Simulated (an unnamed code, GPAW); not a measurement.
## Geometry or basis: what sets the conductance of H2 in line between two Na chains

Wanted: T(E) of H2 in line between two Na chains at a relaxed geometry in two programs, beside the unrelaxed structure.

Calculated with GPAW 26.7.0 and the unnamed code; unnamed-code plane waves; relaxation of the junction with the lead ends held, in the first sound run; inputs show where later runs differ.

## (1) Set-up

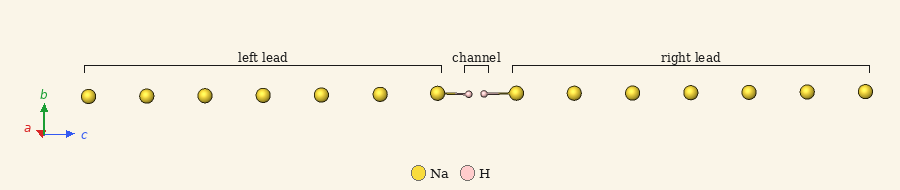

The starting structure, seen from the side, with the c axis across the page (sodium yellow, hydrogen pink).

The cell holds 16 atoms: 14 Na and 2 H. Cell: a = 9.000 Å, b = 9.000 Å, c = 47.341 Å, α = 90.0°, β = 90.0°, γ = 90.0°. Regions: left lead, 7 atoms (7 Na); channel, 2 atoms (2 H); right lead, 7 atoms (7 Na). Vacuum lies along a and b. The structure is stacked along c, and the current runs across the ab planes.

## (2) Relaxation

Transmission follows bond lengths closely, so the atoms between the held lead ends are relaxed first, from a slightly shaken start that lets symmetry break.

Contents of input.yaml:

```yaml
crystal:
  lattice:
    - [9.0, 0.0, 0.0]
    - [0.0, 9.0, 0.0]
    - [0.0, 0.0, 47.3414]
  atoms:
    - { symbol: Na, position: [0.5, 0.5, 0.0348532152] }
    - { symbol: Na, position: [0.5, 0.5, 0.1045596455] }
    - { symbol: Na, position: [0.5, 0.5, 0.1742660758] }
    - { symbol: Na, position: [0.5, 0.5, 0.2439725061] }
    - { symbol: Na, position: [0.5, 0.5, 0.3136789364] }
    - { symbol: Na, position: [0.4980175877, 0.5021026116, 0.384044] }
    - { symbol: Na, position: [0.5034364058, 0.506059487, 0.4528477045] }
    - { symbol: H, position: [0.501813924, 0.4987792611, 0.4901197376] }
    - { symbol: H, position: [0.4976538029, 0.5004538745, 0.5083974018] }
    - { symbol: Na, position: [0.4993617633, 0.5037341669, 0.5472696953] }
    - { symbol: Na, position: [0.5019078122, 0.5011504081, 0.6165035619] }
    - { symbol: Na, position: [0.5, 0.5, 0.6863210636] }
    - { symbol: Na, position: [0.5, 0.5, 0.7560274939] }
    - { symbol: Na, position: [0.5, 0.5, 0.8257339242] }
    - { symbol: Na, position: [0.5, 0.5, 0.8954403545] }
    - { symbol: Na, position: [0.5, 0.5, 0.9651467848] }
kpoints:
  mp_grid: { grid: [1, 1, 2] }
hamiltonian:
  xc: pbe
scf:
  occupations: { method: fermi_dirac, width: 0.1 }
relax:
  f_tol: 0.03
  max_steps: 80
  constraints: [{ sites: [0, 1, 2, 3, 4, 11, 12, 13, 14, 15] }]
```

Run with:

```sh
> dft run input.yaml --threads 4 --pin off --max-ram 8192MiB --backend cpu --events-out ev --progress --plain --runs-dir out
```

Numbers of over 12 decimals in the logs are rounded to 6 here.

Log:

```text
Engine: dft, aarch64-unknown-linux-gnu
Pseudopotentials: kind: paw
Pseudopotential: Na, paw, valence charge 9, recommended cutoff 420 eV (normal), Na.paw
Pseudopotential: H, paw, valence charge 1, recommended cutoff 420 eV (normal), H.paw
Functional definition: PBE
  parameter kappa = 0.804
  parameter beta = 0.066725
  exchange = pbe_x(kappa = kappa, mu = beta*pi^2/3)
  correlation = pbe_c(beta = beta)
Crystal: 16 atoms, lattice volume = 3834.653 Å³
Basis set: ecut = 420 eV, 74787 PW (Γ), exchange–correlation on 128×128×640 points (8 copies of the dense FFT grid, shifted against one another)
Bands: 80, of which v1, the nominal top of the filled ones, is band 64 counted from 1 (63 counted from 0)
Symmetry: 1 space group operations
Space group: P1 (ITA 1), of the structure as read, at distance tolerance 1.6e-4 Å
k-points: 2
Non-local potential: Na, projectors of the file, l = 0: 3, l = 1: 2, l = 2: 1
Non-local potential: H, projectors of the file, l = 0: 2, l = 1: 1
PAW form: soft (Blöchl's): semilocal exchange-correlation on the pseudo side does not see the compensation charge
PAW one-centre angular grid: Na, 110 points (default); XC on 64 Gauss nodes
PAW one-centre angular grid: H, 110 points (default); XC on 64 Gauss nodes
Initial density: superposition of atomic densities (neutral atoms: chi_scale 0, normalization atom), corrected by the library's trained network
Initial wavefunctions: pseudopotential atomic-orbital guess
Functional: x = pbe(κ = 0.804, μ = 0.219515), c = pbe(β = 0.066725)
SCF iter   1: F=—  HF=-20833.148246 eV  |F-HF|=—  |Δ(HF+E_count)|=         —  Δρ=2.10e-3  dr2=8.98e0  ethr=1.77e-3  ⟨swp⟩=21.5  Hψ=994  notcnv=0  defer=1
preconditioner: auto → LDOS  [metal: Δε(μ)=0.176 eV  Ē_g=2.129 eV  σ=0.100 eV  W_gap=0.41  n_scr=218 (ndim 8)  ℏωp=2.2 eV  f_vac=0.664  D(μ)=8.22/eV (n_scr^D=8)  β→1.0]
SCF iter   2: F=—  HF=-20832.689477 eV  |F-HF|=—  |Δ(HF+E_count)|=   4.59e-1  Δρ=1.20e-3  dr2=6.94e-1  ethr=1.77e-3  ⟨swp⟩=7.0  Hψ=315  notcnv=0
SCF iter   3: F=—  HF=-20832.642864 eV  |F-HF|=—  |Δ(HF+E_count)|=   4.66e-2  Δρ=3.06e-4  dr2=1.52e-2  ethr=5.42e-4  ⟨swp⟩=4.5  Hψ=254  notcnv=0
SCF iter   4: F=—  HF=-20832.643258 eV  |F-HF|=—  |Δ(HF+E_count)|=   3.94e-4  Δρ=9.85e-5  dr2=7.87e-4  ethr=1.18e-5  ⟨swp⟩=2.5  Hψ=192  notcnv=0
SCF iter   5: F=—  HF=-20832.644251 eV  |F-HF|=—  |Δ(HF+E_count)|=   9.92e-4  Δρ=4.18e-5  dr2=1.80e-4  ethr=6.15e-7  ⟨swp⟩=2.5  Hψ=308  notcnv=0
SCF iter   6: F=-20832.644291 eV  HF=-20832.644295 eV  |F-HF|=3.64e-6  |Δ(HF+E_count)|=   4.40e-5  Δρ=1.39e-5  dr2=1.30e-5  ethr=1.76e-8  ⟨swp⟩=4.5  Hψ=577  notcnv=0
SCF 1 converged in 6 iterations: F = -20832.644291 eV  dr2 = 1.30e-5
  greatest PAW one-centre occupation: 0.999 electrons in one spin orbital (limit 2), on the Na atom at site 6 (counted from 0), in its partial waves of l = 0
relax step   1: F+E_penalty+E_count = -20832.64429090 eV  Δ(F+E_penalty+E_count) = +0.000e0 eV  max|allowed force component| = 2.531e0 eV/Å  Δτ_max = 0.0000 Å  (6 SCF iters, dr2 threshold 2.25e-5 eV, accepted)
Initial density: handed on by an earlier stage of this run
Initial wavefunctions: those handed on with the density
iter 1 solved again at ethr=6.74e-5 eV; its pass at ethr=3.10e-3 eV (dr2=8.63e-2 eV) is discarded
SCF iter   1: F=—  HF=-20833.067802 eV  |F-HF|=—  |Δ(HF+E_count)|=         —  Δρ=8.55e-4  dr2=4.98e-2  ethr=6.74e-5  ⟨swp⟩=1.0  Hψ=515  notcnv=0
preconditioner: auto → LDOS  [metal: Δε(μ)=0.135 eV  Ē_g=2.101 eV  σ=0.100 eV  W_gap=0.33  n_scr=218 (ndim 8)  ℏωp=2.2 eV  f_vac=0.661  D(μ)=8.43/eV (n_scr^D=8)  β→1.0]
SCF iter   2: F=—  HF=-20833.062353 eV  |F-HF|=—  |Δ(HF+E_count)|=   5.45e-3  Δρ=1.27e-4  dr2=1.90e-3  ethr=3.89e-5  ⟨swp⟩=2.5  Hψ=194  notcnv=0
SCF iter   3: F=—  HF=-20833.063370 eV  |F-HF|=—  |Δ(HF+E_count)|=   1.02e-3  Δρ=3.78e-5  dr2=1.72e-4  ethr=1.48e-6  ⟨swp⟩=2.0  Hψ=194  notcnv=0
SCF iter   4: F=-20833.063438 eV  HF=-20833.063451 eV  |F-HF|=1.29e-5  |Δ(HF+E_count)|=   8.04e-5  Δρ=9.93e-6  dr2=3.26e-5  ethr=7.81e-8  ⟨swp⟩=3.0  Hψ=496  notcnv=0
SCF 2 converged in 4 iterations: F = -20833.063438 eV  dr2 = 3.26e-5
relax step   2: F+E_penalty+E_count = -20833.06343798 eV  Δ(F+E_penalty+E_count) = -4.191e-1 eV  max|allowed force component| = 8.965e-1 eV/Å  Δτ_max = 0.1573 Å  (4 SCF iters, dr2 threshold 1.00e-4 eV, accepted)
SCF iter   1: F=—  HF=-20833.235378 eV  |F-HF|=—  |Δ(HF+E_count)|=         —  Δρ=8.27e-4  dr2=1.01e-1  ethr=5.40e-4  ⟨swp⟩=6.5  Hψ=448  notcnv=0  defer=1
preconditioner: auto → LDOS  [metal: Δε(μ)=0.143 eV  Ē_g=2.110 eV  σ=0.100 eV  W_gap=0.34  n_scr=218 (ndim 8)  ℏωp=2.2 eV  f_vac=0.662  D(μ)=8.42/eV (n_scr^D=8)  β→1.0]
SCF iter   2: F=—  HF=-20833.235740 eV  |F-HF|=—  |Δ(HF+E_count)|=   3.62e-4  Δρ=1.56e-4  dr2=2.48e-2  ethr=7.89e-5  ⟨swp⟩=3.5  Hψ=238  notcnv=0  defer=1
SCF iter   3: F=—  HF=-20833.235504 eV  |F-HF|=—  |Δ(HF+E_count)|=   2.36e-4  Δρ=5.21e-5  dr2=1.98e-3  ethr=1.94e-5  ⟨swp⟩=3.0  Hψ=165  notcnv=0  defer=1
SCF iter   4: F=—  HF=-20833.235724 eV  |F-HF|=—  |Δ(HF+E_count)|=   2.20e-4  Δρ=3.35e-5  dr2=4.92e-5  ethr=1.54e-6  ⟨swp⟩=3.0  Hψ=200  notcnv=0  defer=1
SCF iter   5: F=-20833.235713 eV  HF=-20833.235720 eV  |F-HF|=6.23e-6  |Δ(HF+E_count)|=   4.72e-6  Δρ=8.43e-6  dr2=1.03e-5  ethr=3.85e-8  ⟨swp⟩=5.0  Hψ=454  notcnv=0
SCF 3 converged in 5 iterations: F = -20833.235713 eV  dr2 = 1.03e-5
  greatest PAW one-centre occupation: 0.999 electrons in one spin orbital (limit 2), on the Na atom at site 5 (counted from 0), in its partial waves of l = 0
relax step   3: F+E_penalty+E_count = -20833.23571328 eV  Δ(F+E_penalty+E_count) = -1.723e-1 eV  max|allowed force component| = 2.271e-1 eV/Å  Δτ_max = 0.1951 Å  (5 SCF iters, dr2 threshold 5.02e-5 eV, accepted)
[... from here on, the SCF cycles and remarks between the steps are left out ...]
relax step   4: F+E_penalty+E_count = -20833.27305710 eV  Δ(F+E_penalty+E_count) = -3.734e-2 eV  max|allowed force component| = 2.268e-1 eV/Å  Δτ_max = 0.2000 Å  (6 SCF iters, dr2 threshold 3.31e-6 eV, accepted)
relax step   5: F+E_penalty+E_count = -20833.29899446 eV  Δ(F+E_penalty+E_count) = -2.594e-2 eV  max|allowed force component| = 5.615e-2 eV/Å  Δτ_max = 0.1955 Å  (6 SCF iters, dr2 threshold 3.30e-6 eV, accepted)
relax step   6: F+E_penalty+E_count = -20833.33491942 eV  Δ(F+E_penalty+E_count) = -3.592e-2 eV  max|allowed force component| = 6.933e-2 eV/Å  Δτ_max = 0.1951 Å  (7 SCF iters, accepted)
relax step   7: F+E_penalty+E_count = -20833.38434715 eV  Δ(F+E_penalty+E_count) = -4.943e-2 eV  max|allowed force component| = 8.202e-2 eV/Å  Δτ_max = 0.1977 Å  (8 SCF iters, accepted)
relax step   8: F+E_penalty+E_count = -20833.44274584 eV  Δ(F+E_penalty+E_count) = -5.840e-2 eV  max|allowed force component| = 9.145e-2 eV/Å  Δτ_max = 0.1956 Å  (6 SCF iters, dr2 threshold 6.73e-6 eV, accepted)
relax step   9: F+E_penalty+E_count = -20833.50333507 eV  Δ(F+E_penalty+E_count) = -6.059e-2 eV  max|allowed force component| = 7.637e-2 eV/Å  Δτ_max = 0.1943 Å  (6 SCF iters, dr2 threshold 8.36e-6 eV, accepted)
relax step  10: F+E_penalty+E_count = -20833.55107354 eV  Δ(F+E_penalty+E_count) = -4.774e-2 eV  max|allowed force component| = 8.500e-2 eV/Å  Δτ_max = 0.1953 Å  (6 SCF iters, dr2 threshold 4.07e-6 eV, accepted)
relax step  11: F+E_penalty+E_count = -20833.58899810 eV  Δ(F+E_penalty+E_count) = -3.792e-2 eV  max|allowed force component| = 8.725e-2 eV/Å  Δτ_max = 0.1951 Å  (6 SCF iters, dr2 threshold 5.04e-6 eV, accepted)
relax step  12: F+E_penalty+E_count = -20833.62001930 eV  Δ(F+E_penalty+E_count) = -3.102e-2 eV  max|allowed force component| = 8.183e-2 eV/Å  Δτ_max = 0.1936 Å  (6 SCF iters, dr2 threshold 7.61e-6 eV, accepted)
relax step  13: F+E_penalty+E_count = -20833.64582885 eV  Δ(F+E_penalty+E_count) = -2.581e-2 eV  max|allowed force component| = 6.302e-2 eV/Å  Δτ_max = 0.1906 Å  (6 SCF iters, dr2 threshold 5.89e-6 eV, accepted)
relax step  14: F+E_penalty+E_count = -20833.66946669 eV  Δ(F+E_penalty+E_count) = -2.364e-2 eV  max|allowed force component| = 5.474e-2 eV/Å  Δτ_max = 0.1929 Å  (7 SCF iters, dr2 threshold 2.36e-6 eV, accepted)
relax step  15: F+E_penalty+E_count = -20833.69274949 eV  Δ(F+E_penalty+E_count) = -2.328e-2 eV  max|allowed force component| = 8.005e-2 eV/Å  Δτ_max = 0.1938 Å  (7 SCF iters, dr2 threshold 1.78e-6 eV, accepted)
relax step  16: F+E_penalty+E_count = -20833.71485459 eV  Δ(F+E_penalty+E_count) = -2.211e-2 eV  max|allowed force component| = 4.928e-2 eV/Å  Δτ_max = 0.1938 Å  (6 SCF iters, dr2 threshold 4.83e-6 eV, accepted)
relax step  17: F+E_penalty+E_count = -20833.73499073 eV  Δ(F+E_penalty+E_count) = -2.014e-2 eV  max|allowed force component| = 7.251e-2 eV/Å  Δτ_max = 0.1930 Å  (7 SCF iters, dr2 threshold 9.20e-7 eV, accepted)
relax step  18: F+E_penalty+E_count = -20833.75302599 eV  Δ(F+E_penalty+E_count) = -1.804e-2 eV  max|allowed force component| = 8.022e-2 eV/Å  Δτ_max = 0.1929 Å  (6 SCF iters, dr2 threshold 1.99e-6 eV, accepted)
relax step  19: F+E_penalty+E_count = -20833.76865812 eV  Δ(F+E_penalty+E_count) = -1.563e-2 eV  max|allowed force component| = 3.975e-2 eV/Å  Δτ_max = 0.1916 Å  (6 SCF iters, dr2 threshold 6.44e-6 eV, accepted)
relax step  20: F+E_penalty+E_count = -20833.78182192 eV  Δ(F+E_penalty+E_count) = -1.316e-2 eV  max|allowed force component| = 3.044e-2 eV/Å  Δτ_max = 0.1952 Å  (8 SCF iters, accepted)
relax step  21: F+E_penalty+E_count = -20833.79255816 eV  Δ(F+E_penalty+E_count) = -1.074e-2 eV  max|allowed force component| = 2.113e-2 eV/Å  Δτ_max = 0.1960 Å  (7 SCF iters, accepted)
relax step  22: F+E_penalty+E_count = -20833.80089755 eV  Δ(F+E_penalty+E_count) = -8.339e-3 eV  max|allowed force component| = 1.839e-2 eV/Å  Δτ_max = 0.1970 Å  (7 SCF iters, accepted)
relax step  23: F+E_penalty+E_count = -20833.80984526 eV  Δ(F+E_penalty+E_count) = -8.948e-3 eV  max|allowed force component| = 3.598e-2 eV/Å  Δτ_max = 0.1967 Å  (7 SCF iters, accepted)
relax step  24: F+E_penalty+E_count = -20833.81903988 eV  Δ(F+E_penalty+E_count) = -9.195e-3 eV  max|allowed force component| = 1.604e-2 eV/Å  Δτ_max = 0.1928 Å  (6 SCF iters, dr2 threshold 9.81e-7 eV, accepted)
relax step  25: F+E_penalty+E_count = -20833.81903998 eV  Δ(F+E_penalty+E_count) = -1.020e-7 eV  max|allowed force component| = 1.609e-2 eV/Å  Δτ_max = 0.0000 Å  (3 SCF iters, accepted)
relax step  26: F+E_penalty+E_count = -20833.82662507 eV  Δ(F+E_penalty+E_count) = -7.585e-3 eV  max|allowed force component| = 3.414e-2 eV/Å  Δτ_max = 0.1951 Å  (7 SCF iters, accepted)
relax step  27: F+E_penalty+E_count = -20833.82950901 eV  Δ(F+E_penalty+E_count) = -2.884e-3 eV  max|allowed force component| = 3.803e-2 eV/Å  Δτ_max = 0.1949 Å  (5 SCF iters, dr2 threshold 1.17e-6 eV, accepted)
relax step  28: F+E_penalty+E_count = -20833.83109171 eV  Δ(F+E_penalty+E_count) = -1.583e-3 eV  max|allowed force component| = 1.629e-2 eV/Å  Δτ_max = 0.0605 Å  (5 SCF iters, dr2 threshold 1.45e-6 eV, accepted)
iter 1 solved again at ethr=3.37e-10 eV; its pass at ethr=3.10e-3 eV (dr2=4.32e-7 eV) is discarded
SCF iter   1: F=—  HF=-20833.831319 eV  |F-HF|=—  |Δ(HF+E_count)|=         —  Δρ=2.57e-6  dr2=4.32e-7  ethr=3.37e-10  ⟨swp⟩=3.5  Hψ=394  notcnv=0
preconditioner: auto → LDOS  [insulator: Δε(μ)=0.270 eV  Ē_g=1.987 eV  σ=0.100 eV  W_gap=0.59  n_scr=218 (ndim 8)  ℏωp=2.2 eV  f_vac=0.643  D(μ)=7.33/eV (n_scr^D=8)  ε∞_Penn≈2.3  β→1.0]
SCF iter   2: F=—  HF=-20833.831092 eV  |F-HF|=—  |Δ(HF+E_count)|=   2.27e-4  Δρ=1.82e-6  dr2=1.09e-7  ethr=3.37e-10  ⟨swp⟩=2.0  Hψ=298  notcnv=0
SCF iter   3: F=-20833.831092 eV  HF=-20833.831092 eV  |F-HF|=5.02e-9  |Δ(HF+E_count)|=   5.54e-9  Δρ=6.27e-7  dr2=2.50e-8  ethr=7.81e-11  ⟨swp⟩=5.0  Hψ=458  notcnv=0
SCF 29 converged in 3 iterations: F = -20833.831092 eV  dr2 = 2.50e-8
relax step  29: F+E_penalty+E_count = -20833.83109191 eV  Δ(F+E_penalty+E_count) = -1.970e-7 eV  max|allowed force component| = 1.635e-2 eV/Å  Δτ_max = 0.0000 Å  (3 SCF iters, accepted)
SCF converged after 3 iterations
Free energy (F): -20833.831092 eV
Harris-Foulkes:  -20833.831092 eV  (|F-HF|=5.02e-9)
Internal energy: -20833.582052 eV  (E = F + TS)
E sigma→0 (E₀):  -20833.706572 eV
Entropy (-TS):   -0.249039 eV (-15.565 meV/atom)
Fermi energy:    -2.056248 eV
--- Per-component energies (eV) ---
  E_band       = -3945.840940
  E_kinetic    = 1701.296884
  E_local      = -30042.458573  (includes V_loc(G=0)·N_el)
  E_nonlocal   = 1614.146673
  E_hartree    = 12020.654099
  E_xc         = -543.175100
  E_vxc        = -697.301964  (∫ρ·V_xc dr)
  E_paw        = -3686.288198  (= ΣΔE_a)
  E_vpaw       = -562.829295  (= ΣTr[D̂ρ^β])
  E_aug_tail   = -0.002965  (compensation charges beyond the density's cutoff)
  E_ewald      = -1897.754873
  E_smearing   = -0.249039  (= −TS)
  E_closure    = 0.000000  (closes the sum)
  Σ components = -20833.831092   (vs F -20833.831092, Δ=0.00e0)
--- Forces (eV/Å), atoms counted from 1 ---
  atom   1  Na    -0.00000580     0.00000001    -0.01567424
  atom   2  Na     0.00000888    -0.00000337     0.02221704
  atom   3  Na     0.00059119     0.00003497    -0.03874788
  atom   4  Na    -0.00585278     0.00001249     0.06191463
  atom   5  Na     0.00011193    -0.00070118     0.00186731
  atom   6  Na     0.01635133     0.00068881     0.00275439
  atom   7  Na    -0.01124923    -0.00040284    -0.00302401
  atom   8  H      0.00151743    -0.00056503     0.01332971
  atom   9  H     -0.00131806     0.00117477    -0.01373382
  atom  10  Na     0.00894314    -0.00146399    -0.00045426
  atom  11  Na    -0.01619889     0.00246246    -0.00402950
  atom  12  Na     0.00100442    -0.00125386     0.00261388
  atom  13  Na     0.00680356    -0.00005660    -0.06113687
  atom  14  Na    -0.00069690     0.00007693     0.03864190
  atom  15  Na    -0.00000951    -0.00000684    -0.02216801
  atom  16  Na     0.00000664    -0.00000018     0.01566526
  max |Σ_I F_I| component: 3.55e-5 eV/Å
--- Relaxed structure (29 steps of the walk, 29 accepted, 0 SCFs on fresh bases) ---
  F+E_penalty+E_count = -20833.83109191 eV   max|allowed force component| = 1.635e-2 eV/Å
  atoms:
    - { symbol: Na, position: [0.5, 0.5, 0.0348532152] }
    - { symbol: Na, position: [0.5, 0.5, 0.1045596455] }
    - { symbol: Na, position: [0.5, 0.5, 0.1742660758] }
    - { symbol: Na, position: [0.5, 0.5, 0.2439725061] }
    - { symbol: Na, position: [0.5, 0.5, 0.3136789364] }
    - { symbol: Na, position: [0.277225, 0.489751, 0.379944] }
    - { symbol: Na, position: [0.641188, 0.491031, 0.391757] }
    - { symbol: H, position: [0.484073, 0.460679, 0.486676] }
    - { symbol: H, position: [0.495704, 0.457201, 0.502388] }
    - { symbol: Na, position: [0.371432, 0.483644, 0.607815] }
    - { symbol: Na, position: [0.732707, 0.477913, 0.621923] }
    - { symbol: Na, position: [0.5, 0.5, 0.6863210636] }
    - { symbol: Na, position: [0.5, 0.5, 0.7560274939] }
    - { symbol: Na, position: [0.5, 0.5, 0.8257339242] }
    - { symbol: Na, position: [0.5, 0.5, 0.8954403545] }
    - { symbol: Na, position: [0.5, 0.5, 0.9651467848] }
```

The job ended after 3.9 min (4 threads of Arm Neoverse V1, shared host; peak memory 3.3 GiB).

Relaxation path (22 of 29):

```
step  energy less that of the first step (eV)  largest force component (eV/Å)
   1                                   0.0000                          2.5314
   2                                  -0.4191                          0.8965
   4                                  -0.6288                          0.2268
   5                                  -0.6547                          0.0561
   6                                  -0.6906                          0.0693
   8                                  -0.7985                          0.0915
   9                                  -0.8590                          0.0764
  10                                  -0.9068                          0.0850
  12                                  -0.9757                          0.0818
  13                                  -1.0015                          0.0630
  14                                  -1.0252                          0.0547
  16                                  -1.0706                          0.0493
  17                                  -1.0907                          0.0725
  18                                  -1.1087                          0.0802
  20                                  -1.1375                          0.0304
  21                                  -1.1483                          0.0211
  22                                  -1.1566                          0.0184
  24                                  -1.1747                          0.0160
  25                                  -1.1747                          0.0161
  26                                  -1.1823                          0.0341
  28                                  -1.1868                          0.0163
  29                                  -1.1868                          0.0164
```

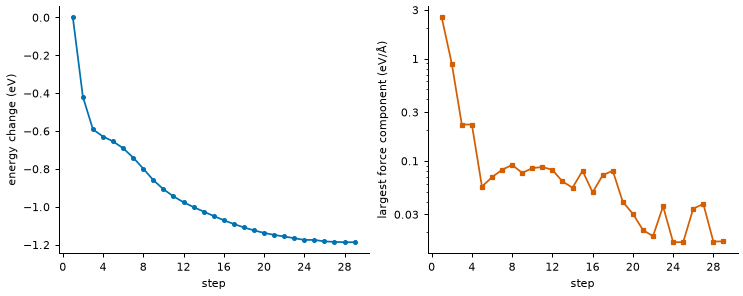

Energy and largest force along the relaxation.

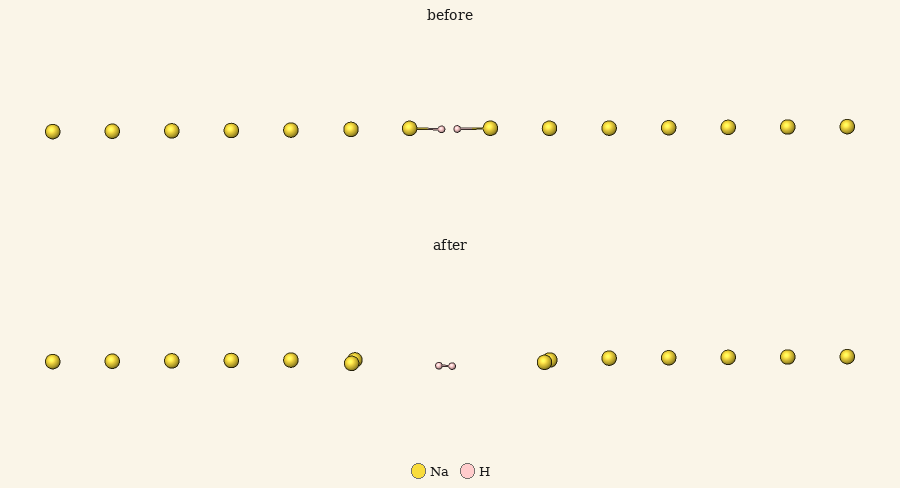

Before and after, at one scale.

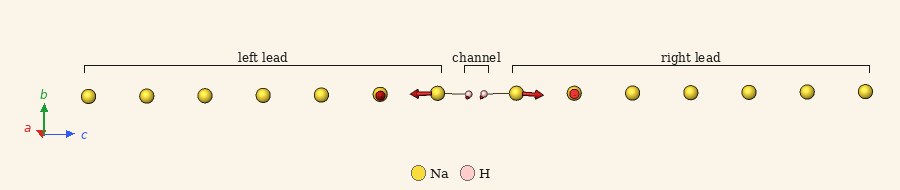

Displacements in the relaxation, scaled; the longest in the cell stands for 3.15 Å.

The atoms that moved most (Å):

```csv
atom,dx,dy,dz,length
Na7,1.240,-0.135,-2.892,3.150
Na10,-1.151,-0.181,2.866,3.094
Na11,2.077,-0.209,0.257,2.103
Na6,-1.987,-0.111,-0.194,2.000
H9,-0.018,-0.389,-0.285,0.482
H8,-0.160,-0.343,-0.163,0.412
```

The relaxed structure:

```cif
data_structure
_symmetry_space_group_name_H-M 'P 1'
_symmetry_Int_Tables_number 1
_cell_length_a 9.0000
_cell_length_b 9.0000
_cell_length_c 47.3414
_cell_angle_alpha 90.000
_cell_angle_beta 90.000
_cell_angle_gamma 90.000
_cell_volume 3834.65
loop_
_atom_site_label
_atom_site_type_symbol
_atom_site_fract_x
_atom_site_fract_y
_atom_site_fract_z
_atom_site_occupancy
Na1 Na 0.50000 0.50000 0.03485 1
Na2 Na 0.50000 0.50000 0.10456 1
Na3 Na 0.50000 0.50000 0.17427 1
Na4 Na 0.50000 0.50000 0.24397 1
Na5 Na 0.50000 0.50000 0.31368 1
Na6 Na 0.27723 0.48975 0.37994 1
Na7 Na 0.64119 0.49103 0.39176 1
H8 H 0.48407 0.46068 0.48668 1
H9 H 0.49570 0.45720 0.50239 1
Na10 Na 0.37143 0.48364 0.60781 1
Na11 Na 0.73271 0.47791 0.62192 1
Na12 Na 0.50000 0.50000 0.68632 1
Na13 Na 0.50000 0.50000 0.75603 1
Na14 Na 0.50000 0.50000 0.82573 1
Na15 Na 0.50000 0.50000 0.89544 1
Na16 Na 0.50000 0.50000 0.96515 1
```

Numbers from this step:

* free energy: -20833.8311 eV
* smearing term TS: 0.2490 eV
* symmetry operations: 1

The relaxation lowered the energy of the cell by 1.19 eV.

(Continued in part 2 of 3.)

[Logs are printed without paths, hosts, clocks, repeated set-up lines and the standing remarks that a program may print on its own settings, such as how far it seeks lower states.]

[Hosts, paths, dates, database ids (printed as entryN), source tags and the programs' standing remarks are cut or masked in the printed files.]
